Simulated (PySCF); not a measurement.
# doublet OCS+: levels of theory compared

We compute a comparison of 6 runs (UHF/STO-3G, UHF/3-21G, U-wB97M-V/def2-TZVP, U-wB97X/def2-TZVP, UPBE0/def2-TZVP, USCS-MP2/def2-TZVP) of doublet OCS+. 

The calculation is run with PySCF 2.14.0.

3 further runs of the same task are left out: 3 set aside as unsound or not needed.

## 1. The molecule

OCS+: 3 atoms, total charge +1, spin state doublet. SMILES of the parent species: `O=C=S`. Geometry: relaxed at PBE0-D4/def2-TZVP. That shape belongs to the parent species and isn't relaxed for this state.

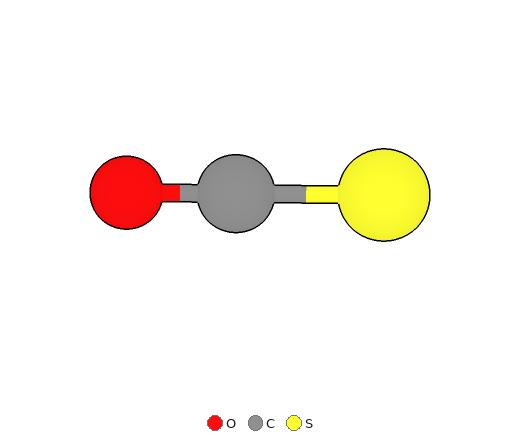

The structure, seen from a chosen angle (oxygen red, carbon grey, sulfur yellow).

## 2. A single-point energy at UHF/STO-3G (run 1)

Contents of run.py:

```python
from pyscf import gto

molecule = gto.M(
    atom='O 0.921990 0.684410 0.582150; C 0.096740 0.071800 0.061080; S -1.018720 -0.756210 -0.643230',
    charge=1,
    max_memory=1860,
    basis='sto-3g',
    verbose=4,
    spin=1,
)

mf = molecule.UHF()
mf.conv_tol = 1e-10
mf.kernel()
if not mf.converged:
    mf = mf.newton().run(mf.mo_coeff, mf.mo_occ)

e_tot = mf.e_tot
print('E = %.10f Eh' % e_tot)
```

The run is started by

```
$ OMP_NUM_THREADS=1 python run.py
```

Log:

```text
PySCF version 2.14.0

[... 37 lines left out ...]
WARN: beta  nocc = 14  HOMO -0.285528570759767 >= LUMO -0.285528570753666
[... 66 lines left out ...]
converged SCF energy = -504.154626285138  <S^2> = 0.94785896  2S+1 = 2.1889349
E = -504.1546262851 Eh
```

It took 0.76 s on 1 thread of Arm Neoverse V1, shared host; peak memory 0.12 GiB.

## 3. A single-point energy at UHF/3-21G (run 2)

Contents of calc.py:

```python
from pyscf import gto, scf

mol = gto.M(
    atom='''
O      1.742309     1.293347     1.100104
C      0.182812     0.135682     0.115424
S     -1.925102    -1.429030    -1.215529
''',
    unit='bohr',
    max_memory=1860,
    basis='3-21g',
    verbose=3,
    spin=1,
    charge=1,
)

calc0 = scf.UHF(mol)
calc0.conv_tol = 1e-10
calc0.kernel()
if not calc0.converged:
    calc0 = calc0.newton().run(calc0.mo_coeff, calc0.mo_occ)

energy = calc0.e_tot
print('E = %.10f Eh' % energy)
```

The run is started by

```
$ OMP_NUM_THREADS=1 python calc.py
```

Log:

```text
converged SCF energy = -507.287589560685  <S^2> = 0.91607429  2S+1 = 2.1596984
E = -507.2875895607 Eh
```

Run time: 0.64 s. Hardware: 1 thread of Arm Neoverse V1, shared host; peak memory 0.1 GiB.

Run 3 isn't shown in full; the table further down has it.

## 4. A single-point energy at U-wB97X/def2-TZVP (run 4)

Contents of run.py:

```python
from pyscf import gto, dft

molecule = gto.M(
    atom='''
O    0.921990   0.684410   0.582150
C    0.096740   0.071800   0.061080
S   -1.018720  -0.756210  -0.643230
''',
    verbose=4,
    basis='def2-tzvp',
    charge=1,
    max_memory=1860,
    spin=1,
)

mf = dft.UKS(molecule)
mf.xc = 'wb97x'
mf.grids.level = 5
mf.conv_tol = 1e-10
mf.kernel()
if not mf.converged:
    mf = mf.newton().run(mf.mo_coeff, mf.mo_occ)

energy = mf.e_tot
print('E = %.10f Eh' % energy)
```

The run is started by

```
$ OMP_NUM_THREADS=1 python run.py
```

Log:

```text
PySCF version 2.14.0

[... 50 lines left out ...]
WARN: beta  nocc = 14  HOMO -0.355647881620288 >= LUMO -0.355647543647041
[... 1 line left out ...]
WARN: HOMO -0.35564754364704 >= LUMO -0.355647543647041
[... 62 lines left out ...]
converged SCF energy = -511.149818936476  <S^2> = 0.76723479  2S+1 = 2.0171612
E = -511.1498189365 Eh
```

Wall time 34 s (1 thread of Arm Neoverse V1, shared host); peak memory 0.5 GiB.

Run 5 isn't shown in full; the table further down has it.

## 5. The energy at USCS-MP2/def2-TZVP (run 6)

Contents of job.py:

```python
from pyscf import gto, mp

mol = gto.M(
    atom='''
O    0.921990   0.684410   0.582150
C    0.096740   0.071800   0.061080
S   -1.018720  -0.756210  -0.643230
''',
    charge=1,
    basis='def2-tzvp',
    max_memory=1860,
    verbose=3,
    spin=1,
)

mf = mol.UHF()
mf.conv_tol = 1e-10
mf.kernel()
if not mf.converged:
    mf = mf.newton().run(mf.mo_coeff, mf.mo_occ)

pt = mp.MP2(mf, frozen=7).run()
etot = mf.e_tot + 1.2 * pt.e_corr_os + pt.e_corr_ss / 3
print(f'total energy: {etot:.8f} hartree')
```

The run is started by

```
$ OMP_NUM_THREADS=1 python job.py
```

Log:

```text
converged SCF energy = -509.968804619043  <S^2> = 0.89561279  2S+1 = 2.1406661
E(UMP2) = -510.451631993026  E_corr = -0.482827373983019
E(SCS-UMP2) = -510.438673764539  E_corr = -0.469869145495647
total energy: -510.43867376 hartree
```

It took 5.1 s on 1 thread of Arm Neoverse V1, shared host; peak memory 0.24 GiB.

## 6. The series

```
run                level  integration grid  nlc grid  energy (Eh)  HOMO energy (eV)  LUMO energy (eV)   ⟨S²⟩  wall time
  1           UHF/STO-3G                 –         –  -504.154626            -17.25             -5.95  0.948     0.76 s
  2            UHF/3-21G                 –         –  -507.287590            -19.18             -9.12  0.916     0.64 s
  3  U-wB97M-V/def2-TZVP                 5         1  -511.139961            -18.67            -11.65  0.763       78 s
  4    U-wB97X/def2-TZVP                 5         –  -511.149819            -18.86            -11.57  0.767       34 s
  5      UPBE0/def2-TZVP                 5         –  -510.923475            -16.57            -13.83  0.766       24 s
  6   USCS-MP2/def2-TZVP                 –         –  -510.438674            -19.29             -8.83  0.896      5.1 s
```

## 7. Summary of results

| quantity | value |
| --- | --- |
| run 6: total energy | -510.43867 Eh |
| run 6: HOMO energy (Hartree–Fock orbitals) (highest over α and β) | -19.29 eV |
| run 6: LUMO energy (Hartree–Fock orbitals) (lowest over α and β) | -8.83 eV |
| run 6: correlation energy (7 core orbitals frozen) | -469.9 mEh |
| run 6: ⟨S²⟩ of the reference determinant | 0.896 |

Totals of different functionals can't be ranked against each other. In run 1 the basis is minimal, so the values are rough. Spin contamination of the reference: run 1 ⟨S²⟩ = 0.95, run 2 ⟨S²⟩ = 0.92, run 6 ⟨S²⟩ = 0.90. All runs together took 2.4 min, the longest 78 s.
